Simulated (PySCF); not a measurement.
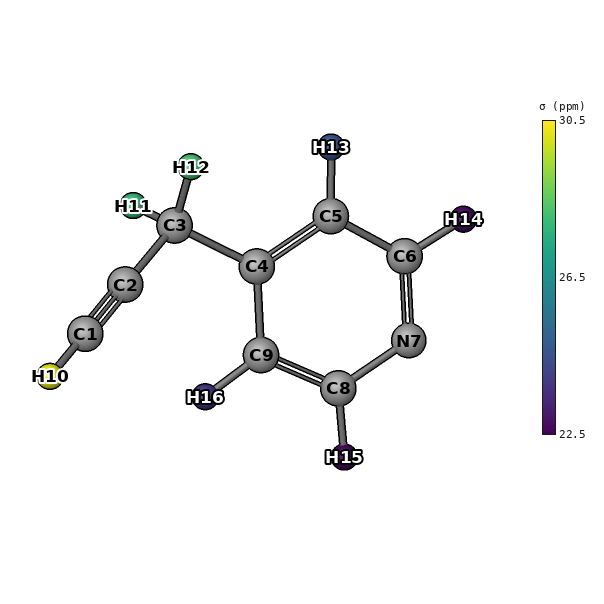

Atoms are coloured by their isotropic NMR shieldings (H only, the others grey). Geometry: an end point of a reaction path computed with GFN2-xTB. Properties computed with GIAO PBE0/pcSseg-1 NMR shielding, non-relativistic, gas phase (PySCF 2.14.0).

Which H atom is the most shielded (lowest chemical shift)?

H10 (30.09 ppm).

Which H atom is the least shielded (highest chemical shift)?

H15 (22.70 ppm).

How wide is the range of H shifts?

7.39 ppm.

List the isotropic NMR shieldings of the H atoms.

| atom | σ (ppm) |
| --- | --- |
| H10 | 30.09 |
| H11 | 27.82 |
| H12 | 28.18 |
| H13 | 24.60 |
| H14 | 22.83 |
| H15 | 22.70 |
| H16 | 23.80 |

Run time: the PBE0/pcSseg-1 NMR shielding run behind this (16 atoms in its input) needed 24 s on one thread of Arm Neoverse V1, with a peak memory of 0.88 GiB. The host was shared, so the time is rough.
